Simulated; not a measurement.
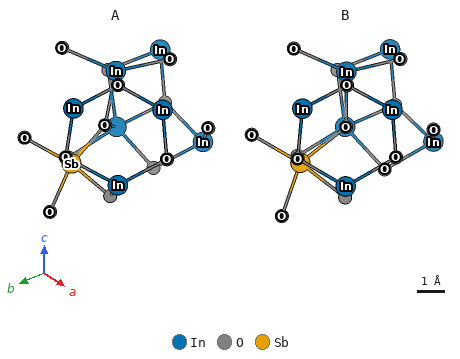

Two geometries of a defect cell of composition In30O48Sb, drawn at one scale. One is the start of a relaxation, the other its converged end. A ball-and-stick model of the atoms within 4.2 Å of the atom that moves most (axes of the cell of the calculation (origin shifted)), seen from a free direction.

The calculation used an electronic-structure code, DFT, PBEsol, PAW, plane waves. (plane-wave cutoff 420 eV; k-point mesh 1 × 1 × 1; mesh shifted by (0.25, 0.25, 0.25); collinear spin; atoms relaxed in a fixed cell; force threshold 0.03 eV/Å; at most 80 steps)

Which geometry has the lower energy?

Answer. Structure A is the relaxed one. An O atom moves most: 0.42 Å roughly along [−1 1 0]. Largest moves by element: O 0.42 Å, In 0.12 Å, Sb 0.07 Å. The lattice vectors keep their values. Among the contacts that change: O–Sb 2.227 → 1.953 Å, O–Sb 2.214 → 2.001 Å, O–Sb 2.231 → 2.071 Å, In–O 2.287 → 2.130 Å. Bond angles that change, for instance: In–O–Sb 124.4° → 143.7°, O–Sb–O 79.4° → 91.7°, O–Sb–O 137.4° → 149.4°. The energy falls by 2.886 eV per cell of the calculation in 5 geometry steps. Largest force component: 2.6 eV/Å at the start, 0.028 eV/Å at the end.

Timing: the PBEsol relaxation behind this (79 atoms in its input) took 16 s of wall time on one NVIDIA GB300 GPU, with 8 threads of Arm Neoverse V2. Launch command: `dft run in.yaml --threads 8 --pin off --max-ram 118750MiB --runs-dir r --events-out ev --progress --plain --backend cuda --devices 0,`. The host was shared, and the program was a development build.
